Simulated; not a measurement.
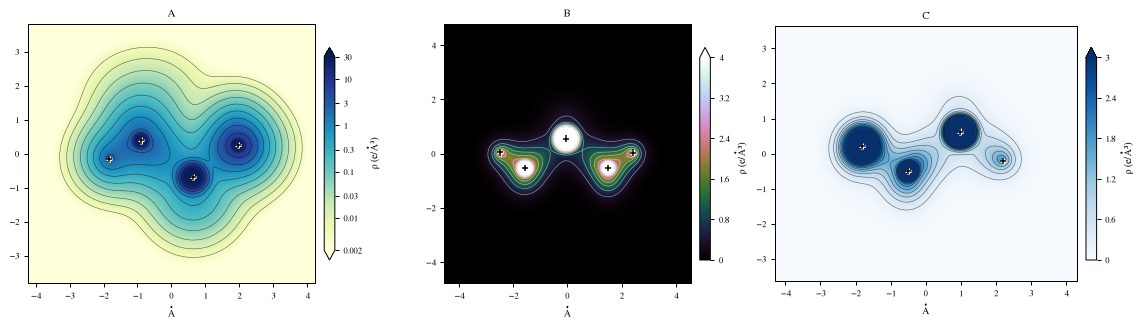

The electron density of 3 systems, each on a plane through atoms (crosses mark nuclei in the plane).

Theory: RKS PBE0-D4/def2-TZVPP.

System 1: C2H9BOSi (SMILES B[SiH](C)CO), the plane of atoms Si2, C3 and H9. Geometry: PBE0-D4/def2-TZVP.

```xyz
14

B    -1.3582   -0.2164    1.4419
Si   -0.3987   -0.4711   -0.3105
C     1.2230   -1.3639    0.0289
C    -0.0327    1.2118   -1.1077
O     0.6381    2.0721   -0.1898
H    -1.4290    0.8419    2.0048
H    -1.8699   -1.1396    2.0063
H    -1.2400   -1.2897   -1.2388
H     1.0658   -2.3012    0.5659
H     1.7280   -1.5901   -0.9135
H     1.8847   -0.7295    0.6227
H     0.6440    1.0877   -1.9582
H    -0.9433    1.6816   -1.5054
H     0.0752    2.1775    0.5823
```

System 2: CH6OSi2 (SMILES [SiH3]C1O[SiH2]1), the plane of atoms Si1, C2 and O3. Geometry: PBE0-D4/def2-TZVP.

| atom | x (Å) | y (Å) | z (Å) |
| --- | --- | --- | --- |
| Si | -0.1288 | 1.5214 | 0.2721 |
| C | -0.2521 | -0.3191 | 0.5527 |
| O | 1.0697 | -1.0146 | 0.6246 |
| Si | 0.2126 | -1.5482 | -0.6921 |
| H | -1.4980 | 2.0609 | 0.0521 |
| H | 0.4822 | 2.2127 | 1.4384 |
| H | 0.7048 | 1.7776 | -0.9316 |
| H | -0.9219 | -0.6506 | 1.3485 |
| H | 0.7100 | -1.1561 | -2.0274 |
| H | -0.2956 | -2.9352 | -0.6343 |

System 3: CH6OSSi (SMILES O[SiH2]CS), the plane of atoms O1, Si2 and C3. Geometry: PBE0-D4/def2-TZVP.

```tsv
atom	x (Å)	y (Å)	z (Å)
O	-1.7850	0.5531	-0.5146
Si	-0.4882	0.7553	0.4742
C	0.5582	-0.8014	0.4631
S	1.0002	-1.1965	-1.2558
H	-1.5774	0.1370	-1.3566
H	-1.0303	1.0591	1.8214
H	0.3924	1.8702	0.0214
H	-0.0376	-1.6513	0.8062
H	1.4509	-0.7480	1.0891
H	1.5999	-0.0289	-1.5456
```

Which map belongs to which system?

Answer. Panel A is system 3, CH6OSSi: the plane holds O, Si, C and H. Si–O (1.64 Å): the density is about 1.2 e/Å³ at the midpoint. Panel B is system 1, C2H9BOSi: the plane holds Si, C and H. C–Si (1.88 Å): ρ at the midpoint is about 0.94 e/Å³. Panel C is system 2, CH6OSi2: the plane holds Si, C, O and H. C–O (1.50 Å): ρ at the midpoint is about 1.7 e/Å³, with its minimum of 1.5 e/Å³ about 0.6 Å from C.

Timing: 3 timed runs behind this (PBE0-D4/def2-TZVPP single point; inputs of 10 to 14 atoms) took 2.5 to 3.6 s of wall time each, on 2 to 4 threads of AMD EPYC 7B13 or AMD EPYC 9B14. Launch command of the longest: `dft run in.yaml --threads 2 --pin off --events-out ev --progress --plain --max-ram 4352MiB`. The hosts were shared, so the times are rough. The program was a development build.
